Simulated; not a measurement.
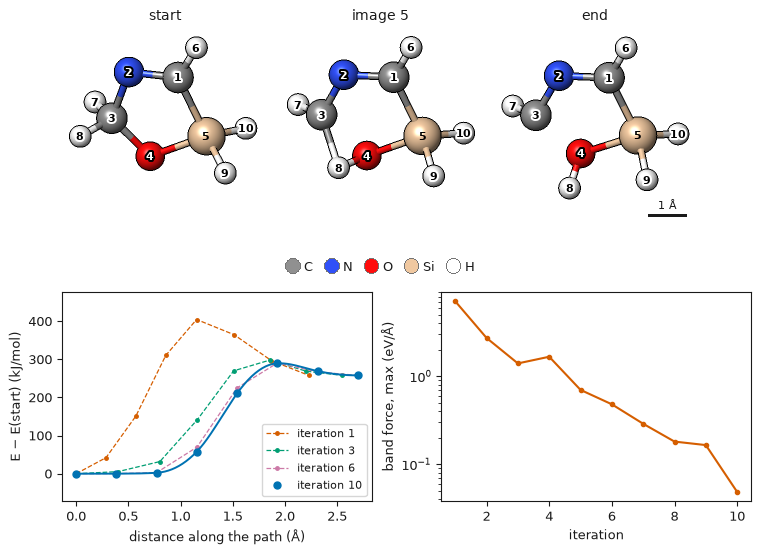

NEB run on C₂H₅NOSi. Images are numbered from 0 (start) to 7 (end). The plot follows the band through its iterations. The picture is a ball-and-stick view, seen at a tilt.

All numbers below come from an electronic-structure code, UKS PBE/STO-3G. Settings: 6 movable images; no climbing image; force threshold 0.05 eV/Å; iteration limit 43; starting path through a guess of the saddle point.

Judge this run.

Answer. The run is converged, with reservations. The band converged in 10 iterations. The largest component of the band force went from 7.1 to 0.049 eV/Å. No image climbed, so unless symmetry puts the highest image on the saddle point, the true maximum along this path can be higher. The first iteration put the highest image at 404.6 kJ/mol. The highest point, image 5, lies 289.6 kJ/mol above the start and 31.7 kJ/mol above the end; the end is at +258.0 kJ/mol relative to the start.

Limits of the set-up: STO-3G is a minimal basis, so the numbers are rough.

The run took 4.9 min on 1 thread of Intel(R) Xeon(R) Platinum 8175M CPU @ 2.50GHz (Skylake/Cascade Lake) (shared host), peak memory 0.14 GiB.
